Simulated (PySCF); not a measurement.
**GaH₃F (charge −1): geometry relaxation**

System: GaH₃F, charge −1.
Method: PBE0-D3(BJ)/def2-TZVPD geometry optimisation, gas phase (PySCF 2.14.0).

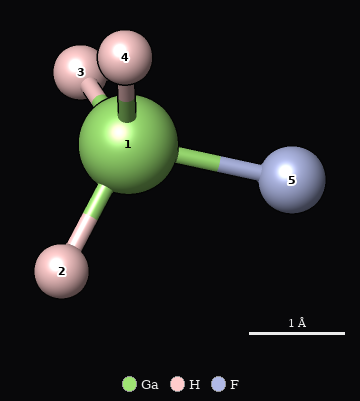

The input geometry (ball-and-stick view, seen at a tilt; atoms are numbered from 1 in the order of the input). Sticks mark near contacts.

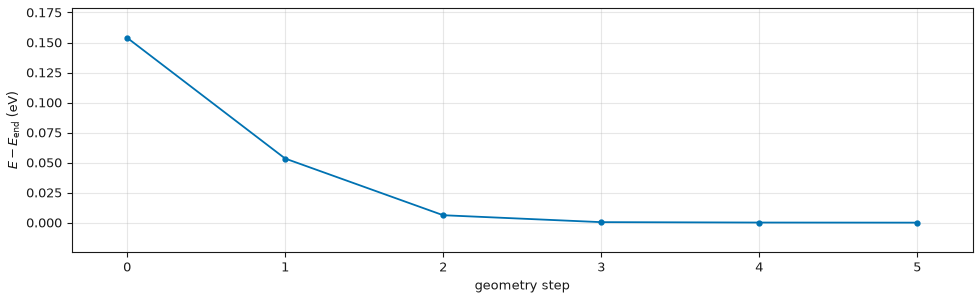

Progress of the relaxation, step by step (steps are counted from 0).

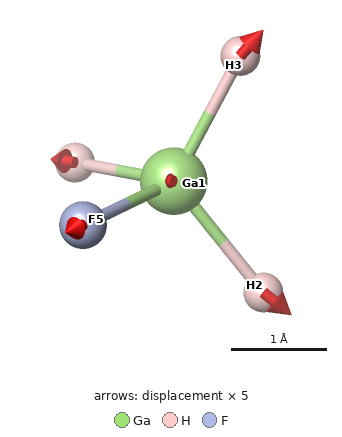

The starting structure with the displacements as red arrows, magnified 5 times (ball-and-stick view, seen at an oblique angle). The two geometries are laid on each other by the best rigid fit. H2 moves most after the best rigid fit: 0.077 Å. Largest moves by element: H 0.077 Å, F 0.061 Å, Ga 0.024 Å. Among the contacts that change: Ga1–H2 1.534 → 1.618 Å, Ga1–F5 1.788 → 1.852 Å, Ga1–H4 1.577 → 1.619 Å. Among the angles that change: H2–Ga1–H3 114.8° → 112.4°. The energy falls by 0.154 eV in 5 geometry steps. Largest force component: 1.2 eV/Å at the start, 0.0016 eV/Å at the end. (Atoms are counted from 1 in the order of the input.)

The input and output of the run follow.

**Input file**
```
{"job": {"xc": "PBE0", "basis": "def2-TZVPD", "d3": "d3bj", "grid": 3, "kind": "geom", "shake": 0.01}, "charge": -1, "multiplicity": 1, "parts": [{"atoms": "0-3", "charge": 0, "multiplicity": 1}, {"atoms": "4-4", "charge": -1, "multiplicity": 1}]}
Ga    -0.296309    -0.330136    -0.093371
H      0.930295    -0.641373    -0.959893
H     -0.098026    -0.561839     1.409037
H     -0.830348     1.125969    -0.380315
F     -1.592271    -1.446159    -0.615774
```

The first line tells a small driver script what to run in PySCF; the rest is the geometry in Å.

Launched with:
```bash
OMP_NUM_THREADS=1 python <driver script> task.json out
```

**The program's output**
```
step   0  E = -2026.26259826  max force = 0.022977
step   1  E = -2026.26629358  max force = 0.012303
step   2  E = -2026.26802882  max force = 0.005384
step   3  E = -2026.26824086  max force = 0.001400
step   4  E = -2026.26825297  max force = 0.000706
step   5  E = -2026.26825596  max force = 0.000032
optimisation converged
```

**Trajectory as extended XYZ (Å, eV, eV/Å), 6 frames, from step=0 to step=5**
```
5
Properties=species:S:1:pos:R:3:forces:R:3 step=0 energy=-55137.41374
Ga   -0.2963   -0.3301   -0.0934   -0.0168   0.7700  -0.0475
H     0.9303   -0.6414   -0.9599    0.9952  -0.2896  -0.6336
H    -0.0980   -0.5618    1.4090    0.2105  -0.2203   1.1815
H    -0.8304    1.1260   -0.3803   -0.2206   0.6014  -0.1104
F    -1.5923   -1.4462   -0.6158   -0.9684  -0.8615  -0.3900
5
Properties=species:S:1:pos:R:3:forces:R:3 step=1 energy=-55137.51429
Ga   -0.3034   -0.3197   -0.0975   -0.3768  -0.0550  -0.1670
H     1.0272   -0.6631   -1.0068   -0.3180   0.0226   0.1991
H    -0.0660   -0.5758    1.5125   -0.0711   0.0066  -0.3660
H    -0.8599    1.2243   -0.3954    0.1333  -0.5130   0.0796
F    -1.6837   -1.5191   -0.6530    0.6326   0.5388   0.2543
5
Properties=species:S:1:pos:R:3:forces:R:3 step=2 energy=-55137.56151
Ga   -0.3007   -0.3095   -0.0969   -0.2450  -0.1188  -0.1049
H     1.0028   -0.6653   -0.9962   -0.0602  -0.0006   0.0519
H    -0.0746   -0.5784    1.4875   -0.0027  -0.0028  -0.0775
H    -0.8586    1.1914   -0.3931    0.0311  -0.1160   0.0194
F    -1.6546   -1.4915   -0.6415    0.2768   0.2383   0.1112
5
Properties=species:S:1:pos:R:3:forces:R:3 step=3 energy=-55137.56728
Ga   -0.3030   -0.3065   -0.0981   -0.0720  -0.0652  -0.0298
H     0.9935   -0.6684   -0.9906    0.0365  -0.0043  -0.0095
H    -0.0764   -0.5810    1.4771    0.0186  -0.0016   0.0338
H    -0.8604    1.1796   -0.3931   -0.0101   0.0449  -0.0054
F    -1.6397   -1.4769   -0.6354    0.0270   0.0262   0.0110
5
Properties=species:S:1:pos:R:3:forces:R:3 step=4 energy=-55137.56761
Ga   -0.3050   -0.3080   -0.0990   -0.0363  -0.0278  -0.0153
H     0.9952   -0.6690   -0.9900    0.0157  -0.0011  -0.0028
H    -0.0743   -0.5811    1.4780    0.0093   0.0004   0.0137
H    -0.8612    1.1817   -0.3935   -0.0022   0.0142  -0.0012
F    -1.6406   -1.4770   -0.6356    0.0135   0.0143   0.0056
5
Properties=species:S:1:pos:R:3:forces:R:3 step=5 energy=-55137.56769
Ga   -0.3069   -0.3093   -0.0998   -0.0003   0.0014  -0.0003
H     0.9964   -0.6694   -0.9893    0.0003  -0.0001   0.0005
H    -0.0722   -0.5808    1.4783    0.0011   0.0003   0.0000
H    -0.8615    1.1826   -0.3938    0.0005  -0.0014   0.0002
F    -1.6417   -1.4765   -0.6356   -0.0016  -0.0003  -0.0003
```

**Results in brief**

| quantity | value |
| --- | --- |
| outcome | converged |
| total energy | −2026.268256 hartree |
| point group | C3v |
| hardware | 1 CPU thread, shared host |
| wall time | 19 s |
| peak memory | 0.53 GiB |

Hardware used: one thread of AMD EPYC 9R14. The machine was shared with other jobs.
